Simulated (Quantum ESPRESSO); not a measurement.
# AlN(11-20): a series in the number of layers, part 12 of 13

Aim: how the results for AlN(11-20) change with the number of layers.

Quantum ESPRESSO 7.5; plane-wave DFT, PBE, GBRV ultrasoft pseudopotentials.

So far. Step 17 (Relaxation with pw.x, 5 layers): The relaxation lowers the energy by 78 meV an atom. Step 21 (Relaxing the ions, 6 layers): The relaxation lowers the energy by 65 meV an atom.

## (25) Relaxing the ions, 7 layers

System of this step: AlN(11-20), 7 layers. The cell holds 28 atoms: 14 Al and 14 N. Cell: a = 5.424 Å, b = 5.023 Å, c = 25.405 Å, α = 90.0°, β = 90.0°, γ = 90.0°. It derives from AlN. Vacuum lies along c.

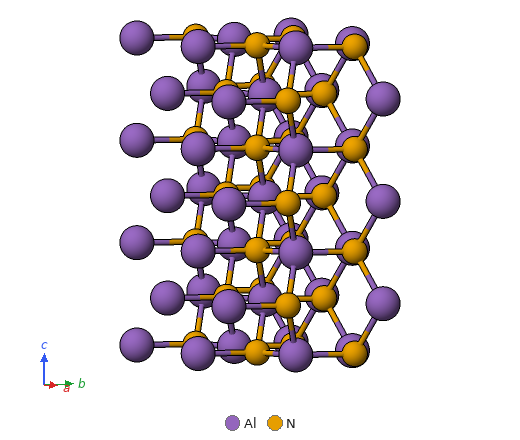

The cell of this step (aluminium purple, nitrogen orange). 2×1×1 cells are drawn. Some periodic images of atoms are drawn too.

m4.relax.in reads:

```
&control
  prefix = 'm4.relax'
  outdir = './out'
  pseudo_dir = './pseudo'
  nstep = 90
  forc_conv_thr = 6e-05
  calculation = 'relax'
  etot_conv_thr = 1e-07
/
&system
  ibrav = 0
  nat = 28
  ntyp = 2
  ecutwfc = 40
  ecutrho = 200
  occupations = 'fixed'
/
&electrons
  conv_thr = 1e-10
  mixing_beta = 0.4
  electron_maxstep = 120
/
&ions
/
ATOMIC_SPECIES
  Al  26.9815  al_pbe_v1.uspp.F.UPF
  N   14.0070  n_pbe_v1.2.uspp.F.UPF
CELL_PARAMETERS angstrom
  5.42440360500000 0.00000000000000 0.00000000000000
  0.00000000000000 5.02318495200000 0.00000000000000
  0.00000000000000 0.00000000000000 25.40484068213099
ATOMIC_POSITIONS crystal
  Al  0.333333333300 0.000000000000 0.315084679007
  Al  0.666666666700 0.500000000000 0.315084679007
  N   0.333333333300 0.382000000000 0.315084679007
  N   0.666666666700 0.882000000000 0.315084679007
  Al  0.833333333300 0.000000000000 0.376723119338
  Al  0.166666666700 0.500000000000 0.376723119338
  N   0.833333333300 0.382000000000 0.376723119338
  N   0.166666666700 0.882000000000 0.376723119338
  Al  0.333333333300 0.000000000000 0.438361559669
  Al  0.666666666700 0.500000000000 0.438361559669
  N   0.333333333300 0.382000000000 0.438361559669
  N   0.666666666700 0.882000000000 0.438361559669
  Al  0.833333333300 0.000000000000 0.500000000000
  Al  0.166666666700 0.500000000000 0.500000000000
  N   0.833333333300 0.382000000000 0.500000000000
  N   0.166666666700 0.882000000000 0.500000000000
  Al  0.333333333300 0.000000000000 0.561638440331
  Al  0.666666666700 0.500000000000 0.561638440331
  N   0.333333333300 0.382000000000 0.561638440331
  N   0.666666666700 0.882000000000 0.561638440331
  Al  0.833333333300 0.000000000000 0.623276880662
  Al  0.166666666700 0.500000000000 0.623276880662
  N   0.833333333300 0.382000000000 0.623276880662
  N   0.166666666700 0.882000000000 0.623276880662
  Al  0.333333333300 0.000000000000 0.684915320993
  Al  0.666666666700 0.500000000000 0.684915320993
  N   0.333333333300 0.382000000000 0.684915320993
  N   0.666666666700 0.882000000000 0.684915320993
K_POINTS automatic
  4 4 1 0 0 0
```

Command:

```
$ OMP_NUM_THREADS=1 mpirun -n 4 pw.x -nk 1 -in m4.relax.in > m4.relax.out
```

Output:

```text
[banner, memory and clock lines left out]
Program PWSCF v.7.5 starts
[...]
Message from routine setup:
[...]
number of electrons       =       112.00
     number of Kohn-Sham states=           56
     kinetic-energy cutoff     =      40.0000  Ry
     charge density cutoff     =     200.0000  Ry
[...]
number of k points=     9
[...]
Dense  grid:   223169 G-vectors     FFT dimensions: (  48,  48, 225)
[...]
negative rho (up, down):  4.978E-04 0.000E+00
     Starting wfcs are  112 randomized atomic wfcs
[...]
negative rho (up, down):  5.404E-04 0.000E+00
[...]
estimated scf accuracy    <      10.10088762 Ry
[...]
negative rho (up, down):  8.187E-04 0.000E+00
[...]
estimated scf accuracy    <       0.39381174 Ry
[...]
negative rho (up, down):  1.048E-03 0.000E+00
[...]
estimated scf accuracy    <       0.14710327 Ry
[...]
negative rho (up, down):  1.185E-03 0.000E+00
[...]
estimated scf accuracy    <       0.07615791 Ry
[...]
negative rho (up, down):  1.338E-03 0.000E+00
[...]
estimated scf accuracy    <       0.02888080 Ry
[...]
negative rho (up, down):  1.355E-03 0.000E+00
[...]
estimated scf accuracy    <       0.01269473 Ry
[...]
negative rho (up, down):  1.362E-03 0.000E+00
[...]
estimated scf accuracy    <       0.00245205 Ry
[...]
negative rho (up, down):  1.377E-03 0.000E+00
[...]
estimated scf accuracy    <       0.00005814 Ry
[...]
negative rho (up, down):  1.391E-03 0.000E+00
[...]
estimated scf accuracy    <       0.00009945 Ry
[...]
negative rho (up, down):  1.398E-03 0.000E+00
[...]
estimated scf accuracy    <       0.00000954 Ry
[...]
negative rho (up, down):  1.402E-03 0.000E+00
[...]
estimated scf accuracy    <       0.00000039 Ry
[...]
negative rho (up, down):  1.404E-03 0.000E+00
[...]
estimated scf accuracy    <       0.00000007 Ry
[...]
negative rho (up, down):  1.405E-03 0.000E+00
[...]
estimated scf accuracy    <          8.7E-09 Ry
[...]
negative rho (up, down):  1.406E-03 0.000E+00
[...]
estimated scf accuracy    <          9.1E-09 Ry
[...]
negative rho (up, down):  1.406E-03 0.000E+00
[...]
estimated scf accuracy    <          6.6E-10 Ry
[...]
negative rho (up, down):  1.406E-03 0.000E+00
[...]
estimated scf accuracy    <          7.9E-10 Ry
[...]
negative rho (up, down):  1.407E-03 0.000E+00
[...]
highest occupied level (ev):     0.2543
!    total energy              =    -378.04467320 Ry
     estimated scf accuracy    <          8.6E-12 Ry
[...]
one-electron contribution =   -4224.61023734 Ry
     hartree contribution      =    2155.10809494 Ry
     xc contribution           =    -137.17266259 Ry
     ewald contribution        =    1828.63013179 Ry
     convergence has been achieved in  17 iterations
     negative rho (up, down):  1.407E-03 0.000E+00
[...]
Total force =     0.229027     Total SCF correction =     0.000008
[...]
negative rho (up, down):  1.600E-03 0.000E+00
[...]
negative rho (up, down):  1.478E-03 0.000E+00
[...]
estimated scf accuracy    <       0.00786574 Ry
[...]
negative rho (up, down):  1.438E-03 0.000E+00
[...]
estimated scf accuracy    <       0.00204062 Ry
[...]
negative rho (up, down):  1.410E-03 0.000E+00
[...]
estimated scf accuracy    <       0.00020588 Ry
[...]
negative rho (up, down):  1.402E-03 0.000E+00
[...]
estimated scf accuracy    <       0.00009776 Ry
[...]
negative rho (up, down):  1.398E-03 0.000E+00
[...]
estimated scf accuracy    <       0.00001499 Ry
[...]
negative rho (up, down):  1.396E-03 0.000E+00
[...]
estimated scf accuracy    <       0.00001846 Ry
[...]
negative rho (up, down):  1.395E-03 0.000E+00
[...]
estimated scf accuracy    <       0.00000023 Ry
[...]
negative rho (up, down):  1.395E-03 0.000E+00
[...]
estimated scf accuracy    <       0.00000123 Ry
[...]
negative rho (up, down):  1.395E-03 0.000E+00
[...]
estimated scf accuracy    <       0.00000006 Ry
[...]
negative rho (up, down):  1.395E-03 0.000E+00
[...]
estimated scf accuracy    <       0.00000001 Ry
[...]
negative rho (up, down):  1.395E-03 0.000E+00
[...]
estimated scf accuracy    <          1.1E-09 Ry
[...]
negative rho (up, down):  1.395E-03 0.000E+00
[...]
estimated scf accuracy    <          2.7E-10 Ry
[...]
negative rho (up, down):  1.395E-03 0.000E+00
[...]
highest occupied level (ev):     0.1591
!    total energy              =    -378.09075023 Ry
     estimated scf accuracy    <          2.0E-11 Ry
[...]
one-electron contribution =   -4223.99908655 Ry
     hartree contribution      =    2154.64128750 Ry
     xc contribution           =    -137.30369872 Ry
     ewald contribution        =    1828.57074753 Ry
     convergence has been achieved in  13 iterations
     negative rho (up, down):  1.395E-03 0.000E+00
[...]
Total force =     0.173723     Total SCF correction =     0.000007
[...]
negative rho (up, down):  1.712E-03 0.000E+00
[...]
negative rho (up, down):  1.534E-03 0.000E+00
[...]
estimated scf accuracy    <       0.00761381 Ry
[...]
negative rho (up, down):  1.470E-03 0.000E+00
[...]
estimated scf accuracy    <       0.00207101 Ry
[...]
negative rho (up, down):  1.403E-03 0.000E+00
[...]
estimated scf accuracy    <       0.00021643 Ry
[...]
negative rho (up, down):  1.378E-03 0.000E+00
[...]
estimated scf accuracy    <       0.00009058 Ry
[...]
negative rho (up, down):  1.373E-03 0.000E+00
[...]
estimated scf accuracy    <       0.00001319 Ry
[...]
negative rho (up, down):  1.371E-03 0.000E+00
[...]
estimated scf accuracy    <       0.00001472 Ry
[...]
negative rho (up, down):  1.371E-03 0.000E+00
[...]
estimated scf accuracy    <       0.00000027 Ry
[...]
negative rho (up, down):  1.371E-03 0.000E+00
[...]
estimated scf accuracy    <       0.00000026 Ry
[...]
negative rho (up, down):  1.371E-03 0.000E+00
[...]
estimated scf accuracy    <       0.00000002 Ry
[...]
negative rho (up, down):  1.371E-03 0.000E+00
[...]
estimated scf accuracy    <          3.5E-09 Ry
[...]
negative rho (up, down):  1.371E-03 0.000E+00
[...]
estimated scf accuracy    <          1.5E-10 Ry
[...]
negative rho (up, down):  1.370E-03 0.000E+00
[...]
estimated scf accuracy    <          1.0E-10 Ry
[...]
negative rho (up, down):  1.370E-03 0.000E+00
[...]
highest occupied level (ev):     0.0448
!    total energy              =    -378.12562553 Ry
     estimated scf accuracy    <          2.9E-11 Ry
[...]
one-electron contribution =   -4224.64264792 Ry
     hartree contribution      =    2154.76025674 Ry
     xc contribution           =    -137.44633553 Ry
     ewald contribution        =    1829.20310119 Ry
     convergence has been achieved in  13 iterations
     negative rho (up, down):  1.370E-03 0.000E+00
[...]
Total force =     0.114389     Total SCF correction =     0.000006
[...]
negative rho (up, down):  2.215E-03 0.000E+00
[...]
negative rho (up, down):  1.664E-03 0.000E+00
[...]
estimated scf accuracy    <       0.01230726 Ry
[...]
negative rho (up, down):  1.537E-03 0.000E+00
[...]
estimated scf accuracy    <       0.00363433 Ry
[...]
negative rho (up, down):  1.439E-03 0.000E+00
[...]
estimated scf accuracy    <       0.00039317 Ry
[...]
negative rho (up, down):  1.412E-03 0.000E+00
[...]
estimated scf accuracy    <       0.00016306 Ry
[...]
negative rho (up, down):  1.406E-03 0.000E+00
[...]
estimated scf accuracy    <       0.00001764 Ry
[...]
negative rho (up, down):  1.404E-03 0.000E+00
[...]
estimated scf accuracy    <       0.00001550 Ry
[...]
negative rho (up, down):  1.404E-03 0.000E+00
[...]
estimated scf accuracy    <       0.00000026 Ry
[...]
negative rho (up, down):  1.405E-03 0.000E+00
[...]
estimated scf accuracy    <       0.00000099 Ry
[...]
negative rho (up, down):  1.405E-03 0.000E+00
[...]
estimated scf accuracy    <       0.00000005 Ry
[...]
negative rho (up, down):  1.405E-03 0.000E+00
[...]
estimated scf accuracy    <       0.00000002 Ry
[...]
negative rho (up, down):  1.405E-03 0.000E+00
[...]
estimated scf accuracy    <          4.3E-10 Ry
[...]
negative rho (up, down):  1.405E-03 0.000E+00
[...]
highest occupied level (ev):    -0.1412
!    total energy              =    -378.15049538 Ry
     estimated scf accuracy    <          2.9E-11 Ry
[...]
one-electron contribution =   -4227.15922784 Ry
     hartree contribution      =    2155.61077495 Ry
     xc contribution           =    -137.64452205 Ry
     ewald contribution        =    1831.04247955 Ry
     convergence has been achieved in  12 iterations
     negative rho (up, down):  1.405E-03 0.000E+00
[...]
Total force =     0.055892     Total SCF correction =     0.000012
[...]
negative rho (up, down):  1.635E-03 0.000E+00
[...]
negative rho (up, down):  1.511E-03 0.000E+00
[...]
estimated scf accuracy    <       0.00096450 Ry
[...]
negative rho (up, down):  1.473E-03 0.000E+00
[...]
estimated scf accuracy    <       0.00026659 Ry
[...]
negative rho (up, down):  1.445E-03 0.000E+00
[...]
estimated scf accuracy    <       0.00004623 Ry
[...]
negative rho (up, down):  1.437E-03 0.000E+00
[...]
estimated scf accuracy    <       0.00001604 Ry
[...]
negative rho (up, down):  1.435E-03 0.000E+00
[...]
estimated scf accuracy    <       0.00000118 Ry
[...]
negative rho (up, down):  1.434E-03 0.000E+00
[...]
estimated scf accuracy    <       0.00000129 Ry
[...]
negative rho (up, down):  1.435E-03 0.000E+00
[...]
estimated scf accuracy    <       0.00000029 Ry
[...]
negative rho (up, down):  1.434E-03 0.000E+00
[...]
estimated scf accuracy    <       0.00000004 Ry
[...]
negative rho (up, down):  1.434E-03 0.000E+00
[...]
estimated scf accuracy    <          8.7E-09 Ry
[...]
negative rho (up, down):  1.434E-03 0.000E+00
[...]
estimated scf accuracy    <          8.7E-10 Ry
[...]
negative rho (up, down):  1.434E-03 0.000E+00
[...]
estimated scf accuracy    <          1.1E-10 Ry
[...]
negative rho (up, down):  1.434E-03 0.000E+00
[...]
highest occupied level (ev):    -0.2073
!    total energy              =    -378.15448021 Ry
     estimated scf accuracy    <          4.2E-11 Ry
[...]
one-electron contribution =   -4229.58079426 Ry
     hartree contribution      =    2156.58322915 Ry
     xc contribution           =    -137.70374159 Ry
     ewald contribution        =    1832.54682650 Ry
     convergence has been achieved in  12 iterations
     negative rho (up, down):  1.434E-03 0.000E+00
[...]
Total force =     0.040009     Total SCF correction =     0.000015
[...]
negative rho (up, down):  1.564E-03 0.000E+00
[...]
negative rho (up, down):  1.498E-03 0.000E+00
[...]
estimated scf accuracy    <       0.00064504 Ry
[...]
negative rho (up, down):  1.468E-03 0.000E+00
[...]
estimated scf accuracy    <       0.00010690 Ry
[...]
negative rho (up, down):  1.460E-03 0.000E+00
[...]
estimated scf accuracy    <       0.00001817 Ry
[...]
negative rho (up, down):  1.456E-03 0.000E+00
[...]
estimated scf accuracy    <       0.00000345 Ry
[...]
negative rho (up, down):  1.454E-03 0.000E+00
[...]
estimated scf accuracy    <       0.00000063 Ry
[...]
negative rho (up, down):  1.454E-03 0.000E+00
[...]
estimated scf accuracy    <       0.00000005 Ry
[...]
negative rho (up, down):  1.454E-03 0.000E+00
[...]
estimated scf accuracy    <          7.5E-09 Ry
[...]
negative rho (up, down):  1.454E-03 0.000E+00
[...]
estimated scf accuracy    <          1.6E-09 Ry
[...]
negative rho (up, down):  1.454E-03 0.000E+00
[...]
estimated scf accuracy    <          2.3E-10 Ry
[...]
negative rho (up, down):  1.454E-03 0.000E+00
[...]
estimated scf accuracy    <          1.5E-10 Ry
[...]
negative rho (up, down):  1.454E-03 0.000E+00
[...]
highest occupied level (ev):    -0.2392
!    total energy              =    -378.15649694 Ry
     estimated scf accuracy    <          3.4E-11 Ry
[...]
one-electron contribution =   -4233.17566086 Ry
     hartree contribution      =    2158.20557678 Ry
     xc contribution           =    -137.72889604 Ry
     ewald contribution        =    1834.54248318 Ry
     convergence has been achieved in  11 iterations
     negative rho (up, down):  1.454E-03 0.000E+00
[...]
Total force =     0.025943     Total SCF correction =     0.000016
[...]
Total force =     0.001317     Total SCF correction =     0.000001
[...]
negative rho (up, down):  1.518E-03 0.000E+00
[...]
negative rho (up, down):  1.518E-03 0.000E+00
[...]
estimated scf accuracy    <       0.00000171 Ry
[...]
negative rho (up, down):  1.518E-03 0.000E+00
[...]
estimated scf accuracy    <       0.00000022 Ry
[...]
negative rho (up, down):  1.518E-03 0.000E+00
[...]
estimated scf accuracy    <       0.00000002 Ry
[...]
negative rho (up, down):  1.518E-03 0.000E+00
[...]
estimated scf accuracy    <          4.5E-09 Ry
[...]
negative rho (up, down):  1.518E-03 0.000E+00
[...]
estimated scf accuracy    <          8.3E-10 Ry
[...]
negative rho (up, down):  1.518E-03 0.000E+00
[...]
estimated scf accuracy    <          7.3E-11 Ry
[...]
negative rho (up, down):  1.518E-03 0.000E+00
[...]
estimated scf accuracy    <          1.0E-11 Ry
[...]
negative rho (up, down):  1.518E-03 0.000E+00
[...]
highest occupied level (ev):    -0.2309
!    total energy              =    -378.15901780 Ry
     estimated scf accuracy    <          7.3E-13 Ry
[...]
one-electron contribution =   -4275.19997255 Ry
     hartree contribution      =    2179.13466100 Ry
     xc contribution           =    -137.81585897 Ry
     ewald contribution        =    1855.72215271 Ry
     convergence has been achieved in   8 iterations
     negative rho (up, down):  1.518E-03 0.000E+00
[...]
Total force =     0.000971     Total SCF correction =     0.000002
[...]
negative rho (up, down):  1.518E-03 0.000E+00
[...]
negative rho (up, down):  1.518E-03 0.000E+00
[...]
estimated scf accuracy    <       0.00000073 Ry
[...]
negative rho (up, down):  1.518E-03 0.000E+00
[...]
estimated scf accuracy    <       0.00000011 Ry
[...]
negative rho (up, down):  1.518E-03 0.000E+00
[...]
estimated scf accuracy    <       0.00000001 Ry
[...]
negative rho (up, down):  1.518E-03 0.000E+00
[...]
estimated scf accuracy    <          2.6E-09 Ry
[...]
```

Wall time 36 min (4 MPI ranks of Arm Neoverse V1, shared host); peak memory 0.85 GiB; 2.4 h of CPU time.

The steps of the relaxation (22 of 26):

```tsv
step	energy less that of the first step (eV)	largest force (eV/Å)
1	0.0000	2.4948
2	-0.6269	1.9577
3	-1.1014	1.3335
5	-1.4940	0.3287
6	-1.5214	0.2001
7	-1.5343	0.1461
8	-1.5412	0.0977
9	-1.5456	0.0830
11	-1.5516	0.0757
12	-1.5532	0.0577
13	-1.5541	0.0458
14	-1.5546	0.0403
15	-1.5551	0.0356
16	-1.5554	0.0335
18	-1.5556	0.0124
19	-1.5557	0.0090
20	-1.5557	0.0066
21	-1.5558	0.0049
22	-1.5558	0.0040
24	-1.5558	0.0018
25	-1.5558	0.0016
26	-1.5558	0.0015
```

The atoms that moved most (Å):

```tsv
atom	dx	dy	dz	length
Al25	0.168	0.095	-0.195	0.275
Al26	-0.168	0.095	-0.195	0.275
Al1	0.168	0.095	0.195	0.275
Al2	-0.168	0.095	0.195	0.275
Al5	0.011	-0.014	-0.050	0.053
Al6	-0.011	-0.014	-0.050	0.053
Al21	0.011	-0.014	0.050	0.053
Al22	-0.011	-0.014	0.050	0.053
```

The relaxation lowers the energy by 56 meV an atom.

Numbers from this step:

```
free energy                    : -5145.1156 eV
valence top, on the run's zero : -0.2314 eV
```

(Continued in part 13 of 13.)

[Logs are printed without paths, hosts, clocks, repeated set-up lines and the standing remarks that a program may print on its own settings, such as how far it seeks lower states.]

[Hosts, paths, dates, database ids (printed as entryN), source tags and the programs' standing remarks are cut or masked in the printed files.]

[Maps of the electrostatic potential energy from the unnamed code leave out the sawtooth potential of an applied field or a dipole correction, so their vacuum need not be flat; planar profiles and work functions include it.]
